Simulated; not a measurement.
**Single-point calculation of AlAs**

- system: AlAs (slab, 4 atoms in the cell)
- method: DFT PBE+D3(BJ), scalar-relativistic, plane waves, PAW, PAW set soft_1, no spin polarisation

Figures and captions count atoms from 1; the log counts them from 0 in places.

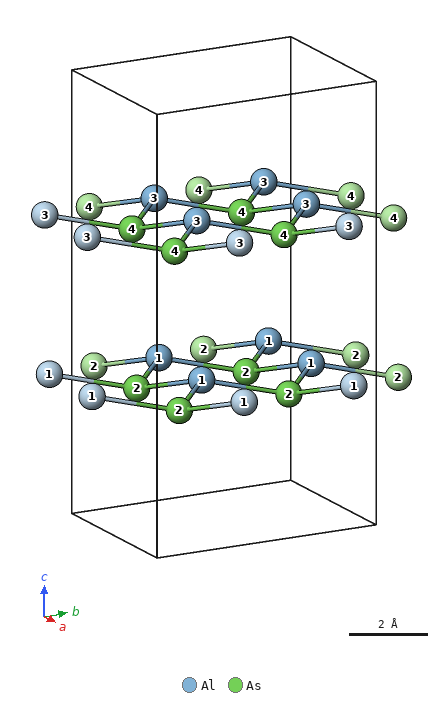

Fig. 1: The input geometry (ball-and-stick view of the 2 × 2 repeat of the cell, with the vacuum cut short, seen slightly off an axis; neighbours outside the cell are drawn fainter; atoms are numbered from 1 in the order of the input). An atom can appear more than once, as a periodic image. Near neighbours in the periodic cell (some may lie outside the picture): Al has 3 As at 2.38 Å; As has 3 Al at 2.38 Å.

## Summary

```csv
quantity,value
outcome,converged
electrons treated,36
free energy,−10787.8879 eV
"work function, top face",3.55 eV
"work function, bottom face",5.07 eV
Fermi energy,−0.357 eV
gap on the k-point mesh,0.76 eV
work function (upper face),3.55 eV
largest force (length of the vector),0.138 eV/Å
hardware,"1 thread of Arm Neoverse V2, 24 GiB of memory available, shared host"
wall time,26 s
peak memory,0.48 GiB
```

## The input
```yaml
crystal:
  lattice:
    - [4.0381638309, 0.0, 0.0]
    - [-2.0190819154, 3.4971524622, 0.0]
    - [0.0, 0.0, 18.4172773539]
  atoms:
    - { symbol: Al, position: [0.3333333333, 0.6666666667, 0.2692384212] }
    - { symbol: As, position: [0.6666666667, 0.3333333333, 0.2443357894] }
    - { symbol: Al, position: [0.2222222222, 1.6666666667, 0.4906956213] }
    - { symbol: As, position: [0.5555555556, 1.3333333333, 0.4657929895] }
basis:
  ecutwfc: 420
kpoints:
  mp_grid: { grid: [9, 9, 1] }
hamiltonian:
  xc: pbe
  pseudopotentials: { kind: paw, paw: { folder: soft_1 } }
  dispersion: d3bj
scf:
  occupations: { method: gaussian, width: 0.05 }
output:
  forces: true
  eigenvalues: true
  write_density: true
  write_potential: true
  elf: true
  volumetric_format: npy
efield:
  axis: 3
  dipole_correction: true
  ramp_width: 0.04
```

Launched with:
```bash
dft run input.yaml --threads 1 --pin off --max-ram 3072MiB --backend cpu --events-out ev --progress --plain --runs-dir out
```

## What the program printed
```
Engine: dft, aarch64-unknown-linux-gnu
Pseudopotentials: kind: paw
Pseudopotential: Al, paw, valence charge 3, recommended cutoff 420 eV (normal), [file]
Pseudopotential: As, paw, valence charge 15, recommended cutoff 420 eV (normal), [file]
Functional definition: PBE
  parameter kappa = 0.804
  parameter beta = 0.06672455060314922
  exchange = pbe_x(kappa = kappa, mu = beta*pi^2/3)
  correlation = pbe_c(beta = beta)
Crystal: 4 atoms, lattice volume = 260.090 Å³
Basis set: ecut = 420 eV, 5125 PW (Γ), exchange–correlation on 54×54×250 points (8 copies of the dense FFT grid, shifted against one another)
Bands: 22, of which v1, the nominal top of the filled ones, is band 18 counted from 1 (17 counted from 0)
Symmetry: 1 space group operations
Space group: P1 (ITA 1), of the structure as read, at distance tolerance 6.4e-5 Å
k-points: 41 of 81 (time reversal used)
Non-local potential: Al, projectors of the file, l = 0: 2, l = 1: 2, l = 2: 1
Non-local potential: As, projectors of the file, l = 0: 2, l = 1: 2, l = 2: 3, l = 3: 1
PAW form: soft (Blöchl's): semilocal exchange-correlation on the pseudo side does not see the compensation charge
PAW one-centre angular grid: Al, 110 points (default); XC on 64 Gauss nodes
PAW one-centre angular grid: As, 590 points (default); XC on 64 Gauss nodes
Initial density: superposition of atomic densities (neutral atoms: chi_scale 0, normalization atom)
Initial wavefunctions: pseudopotential atomic-orbital guess
Functional: x = pbe(κ = 0.804, μ = 0.2195149727645171), c = pbe(β = 0.06672455060314922)
SCF iter   1: F=—  HF=-10788.789133 eV  |F-HF|=—  |Δ(HF+E_count)|=         —  Δρ=2.54e-2  dr2=3.31e0  ethr=3.10e-3  p=-0.000 e·Å  D=-3.98e-7 V/Å  ΔV_dip=0.00 eV  dr2_dipole=2.34e-1  V_vac-E_F(+/−)=5.82/5.82 eV  ⟨swp⟩=7.6  Hψ=4875  notcnv=0
efield: sawtooth ramp at fractional position 0.8475 (placed from the atoms, in the widest stretch of the axis that holds none; the zero of the levels goes with the place), width 0.0400; the density the first Hamiltonian is built on has a dipole p = -0.000 e·Å; the dipole correction subtracts the counter field D = -3.98e-7 V/Å, which shifts the + side's vacuum level by +0.00 eV against the − side's; the planar-averaged density in the ramp window peaks in size at 1.8e-7 e/Å³
preconditioner: auto → Resta (q_TF=auto, 1.962 Å⁻¹)  ε∞=2.3  [insulator: Δε(μ)=1.359 eV  Ē_g=7.943 eV  σ=0.050 eV  W_gap=1.00  n_scr=40 (ndim 8)  ℏωp=9.2 eV  f_vac=0.524  D(μ)=0.00/eV (n_scr^D=0)  ε∞_Penn≈2.3  vacuum switching on, ρ_ref=4.6e-3 e/Å³]
SCF iter   2: F=—  HF=-10788.011062 eV  |F-HF|=—  |Δ(HF+E_count)|=   7.78e-1  Δρ=1.16e-2  dr2=4.86e-1  ethr=3.10e-3  p=0.186 e·Å  D=1.29e-1 V/Å  ΔV_dip=-2.38 eV  dr2_dipole=5.36e-2  V_vac-E_F(+/−)=3.75/6.12 eV  ⟨swp⟩=3.0  Hψ=1848  notcnv=0
SCF iter   3: F=—  HF=-10787.906830 eV  |F-HF|=—  |Δ(HF+E_count)|=   1.04e-1  Δρ=5.79e-3  dr2=1.30e-1  ethr=1.35e-3  p=0.088 e·Å  D=6.14e-2 V/Å  ΔV_dip=-1.13 eV  dr2_dipole=1.30e-2  V_vac-E_F(+/−)=4.11/5.24 eV  ⟨swp⟩=3.5  Hψ=1815  notcnv=0
SCF iter   4: F=—  HF=-10787.886610 eV  |F-HF|=—  |Δ(HF+E_count)|=   2.02e-2  Δρ=1.03e-3  dr2=5.20e-3  ethr=3.61e-4  p=0.128 e·Å  D=8.90e-2 V/Å  ΔV_dip=-1.64 eV  dr2_dipole=1.25e-3  V_vac-E_F(+/−)=3.56/5.20 eV  ⟨swp⟩=3.4  Hψ=1368  notcnv=0
SCF iter   5: F=—  HF=-10787.887755 eV  |F-HF|=—  |Δ(HF+E_count)|=   1.14e-3  Δρ=3.97e-4  dr2=7.89e-4  ethr=1.44e-5  p=0.116 e·Å  D=8.07e-2 V/Å  ΔV_dip=-1.49 eV  dr2_dipole=3.59e-5  V_vac-E_F(+/−)=3.58/5.06 eV  ⟨swp⟩=2.0  Hψ=1980  notcnv=0
SCF iter   6: F=—  HF=-10787.887812 eV  |F-HF|=—  |Δ(HF+E_count)|=   5.71e-5  Δρ=1.69e-4  dr2=1.02e-4  ethr=2.19e-6  p=0.118 e·Å  D=8.18e-2 V/Å  ΔV_dip=-1.51 eV  dr2_dipole=1.81e-6  V_vac-E_F(+/−)=3.57/5.08 eV  ⟨swp⟩=2.0  Hψ=1640  notcnv=0
SCF iter   7: F=—  HF=-10787.887936 eV  |F-HF|=—  |Δ(HF+E_count)|=   1.24e-4  Δρ=5.61e-5  dr2=4.18e-5  ethr=2.85e-7  p=0.118 e·Å  D=8.24e-2 V/Å  ΔV_dip=-1.52 eV  dr2_dipole=5.06e-7  V_vac-E_F(+/−)=3.55/5.07 eV  ⟨swp⟩=2.0  Hψ=1230  notcnv=0
SCF iter   8: F=—  HF=-10787.887870 eV  |F-HF|=—  |Δ(HF+E_count)|=   6.62e-5  Δρ=1.75e-5  dr2=1.09e-6  ethr=1.16e-7  p=0.118 e·Å  D=8.23e-2 V/Å  ΔV_dip=-1.52 eV  dr2_dipole=8.80e-8  V_vac-E_F(+/−)=3.55/5.07 eV  ⟨swp⟩=2.0  Hψ=1435  notcnv=0
SCF iter   9: F=-10787.887871 eV  HF=-10787.887871 eV  |F-HF|=5.66e-8  |Δ(HF+E_count)|=   1.06e-6  Δρ=4.09e-6  dr2=8.09e-8  ethr=2.78e-10  p=0.118 e·Å  D=8.22e-2 V/Å  ΔV_dip=-1.51 eV  dr2_dipole=1.48e-8  V_vac-E_F(+/−)=3.55/5.06 eV  ⟨swp⟩=9.9  Hψ=7344  notcnv=0
SCF 1 converged in 9 iterations: F = -10787.887871 eV  dr2 = 8.09e-8
  greatest PAW one-centre occupation: 0.999 electrons in one spin orbital (limit 2), on the As atom at site 3 (counted from 0), in its partial waves of l = 2
SCF converged after 9 iterations
Free energy (F): -10787.887871 eV
Harris-Foulkes:  -10787.887871 eV  (|F-HF|=5.66e-8)
Internal energy: -10787.887871 eV  (E = F + TS)
E sigma→0 (E₀):  -10787.887871 eV
Fermi energy:    -0.356554 eV
Dipole field:    D = 0.082361 V/Å  (p = 0.118381 e·Å, saw-weighted, corrected)
Work function:   Φ+ = 3.5494 eV   Φ− = 5.0662 eV
Levels:          The Fermi level and band energies are counted from a zero that moves with the ramp; work functions are not
--- Per-component energies (eV) ---
  E_band       = -798.912148
  E_kinetic    = 237.304236
  E_local      = -14540.286518  (includes V_loc(G=0)·N_el)
  E_nonlocal   = -766.013178
  E_hartree    = 7351.755712
  E_xc         = -213.695654
  E_vxc        = -202.316144  (∫ρ·V_xc dr)
  E_paw        = -4965.736187  (= ΣΔE_a)
  E_vpaw       = -231.575872  (= ΣTr[D̂ρ^β])
  E_aug_tail   = -0.000017  (compensation charges beyond the density's cutoff)
  E_efield     = 0.004875  (sawtooth field / dipole correction)
  E_vefield    = 0.463037  (∫n·V_field dr)
  E_ewald      = 2109.508470
  E_disp       = -0.729610  (pairwise vdW)
  E_smearing   = -0.000000  (= −TS)
  E_closure    = -0.000000  (closes the sum)
  Σ components = -10787.887871   (vs F -10787.887871, Δ=0.00e0)
--- Forces (eV/Å), atoms counted from 1 ---
  atom   1  Al    -0.01241739    -0.00819665     0.00493707
  atom   2  As     0.10189190    -0.00008040    -0.09281762
  atom   3  Al     0.02682908    -0.00824887     0.09262314
  atom   4  As    -0.11629976     0.01652474    -0.00476284
  max |Σ_I F_I| component: 2.02e-5 eV/Å
--- Band table (eV; the first three rows and the last of 41) ---
  k-point 0: bands = ["-35.9294", "-35.9293", "-35.8997", "-35.8991", "-35.8985", "-35.1507", "-35.1499", "-35.1091", "-35.1083", "-35.1053", "-12.6187", "-11.8254", "-4.1292", "-2.6970", "-2.2650", "-2.2607", "-1.4861", "-1.4842", "0.0240", "1.0331", "2.0960", "3.0376"]
  k-point 1: bands = ["-35.9294", "-35.9292", "-35.8996", "-35.8991", "-35.8985", "-35.1507", "-35.1498", "-35.1091", "-35.1084", "-35.1053", "-12.5196", "-11.7266", "-4.0414", "-3.2970", "-2.5755", "-2.4337", "-2.2361", "-1.6570", "0.6825", "1.7449", "2.2409", "2.9510"]
  k-point 2: bands = ["-35.9295", "-35.9288", "-35.8994", "-35.8992", "-35.8986", "-35.1506", "-35.1495", "-35.1091", "-35.1085", "-35.1050", "-12.2416", "-11.4496", "-4.7644", "-4.0724", "-3.4208", "-2.7999", "-2.0829", "-2.0193", "1.0447", "1.8993", "2.1178", "2.8252"]
  k-point 40: bands = ["-35.9294", "-35.9284", "-35.8992", "-35.8990", "-35.8988", "-35.1508", "-35.1488", "-35.1092", "-35.1085", "-35.1047", "-11.6320", "-10.8425", "-6.4332", "-5.6411", "-3.7282", "-2.9457", "-2.6146", "-1.2698", "0.6642", "1.2459", "2.1143", "2.4093"]
```

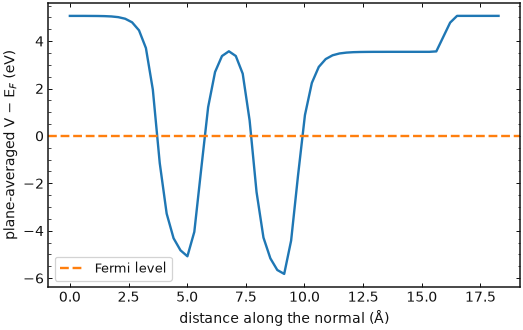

Fig. 2: Plane average of the electrostatic potential energy of an electron across the cell, from the Fermi level. The vacuum level lies 3.55 eV above the Fermi level on the upper side and 5.07 eV on the lower.

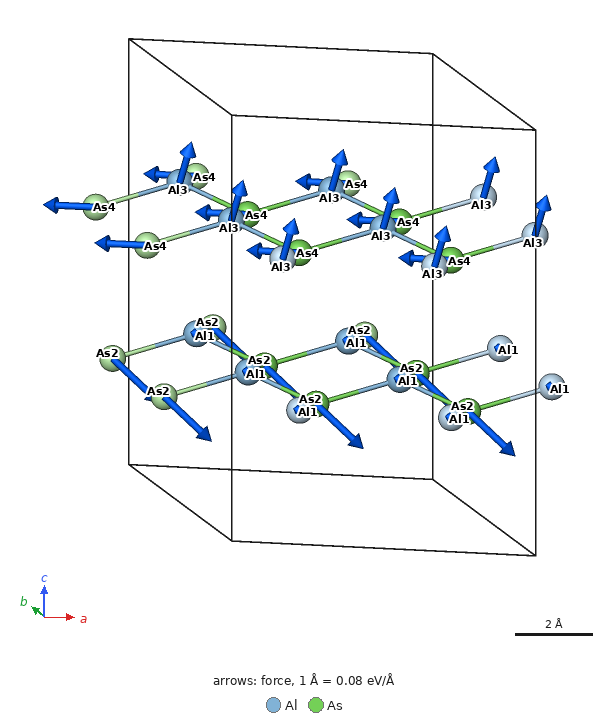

Fig. 3: Forces on the atoms as blue arrows (ball-and-stick view of the 2 × 2 repeat of the cell, with the vacuum cut short, seen slightly off an axis; neighbours outside the cell are drawn fainter; atoms are numbered from 1 in the order of the input). The largest act on As2 (0.14 eV/Å); As4 (0.12 eV/Å); Al3 (0.10 eV/Å). The geometry is not a stationary point of this energy.

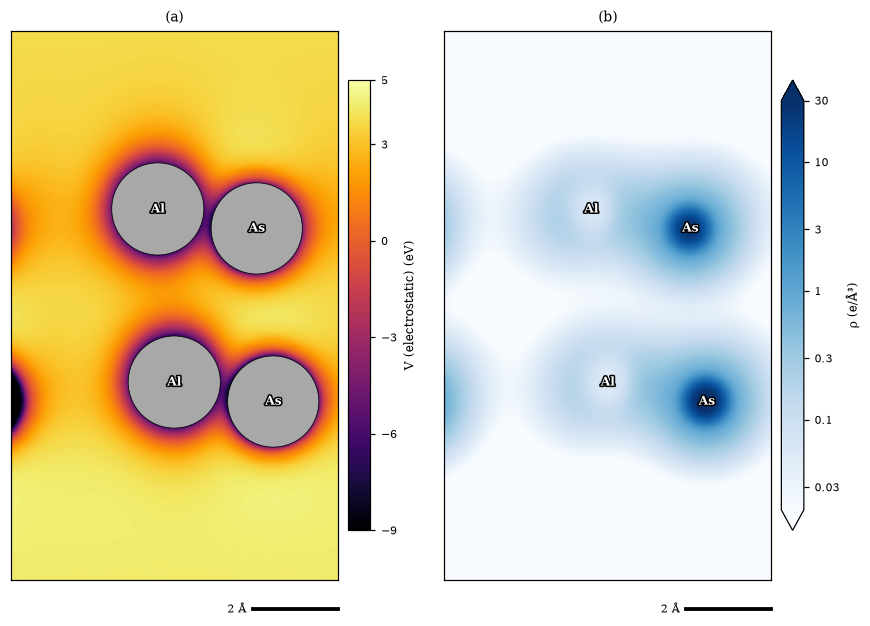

Fig. 4: (a) electrostatic potential (local pseudopotential plus Hartree) felt by an electron; (b) valence pseudo-density on the (110) plane of the calculation cell, a cut from vacuum to vacuum. Grey discs, where drawn, cover atomic cores. Al–As (2.38 Å): ρ is about 0.53 e/Å³ halfway. The density dies away to nearly zero in the vacuum. In a PAW calculation such maps are meaningful between the atoms, not at the nuclei.
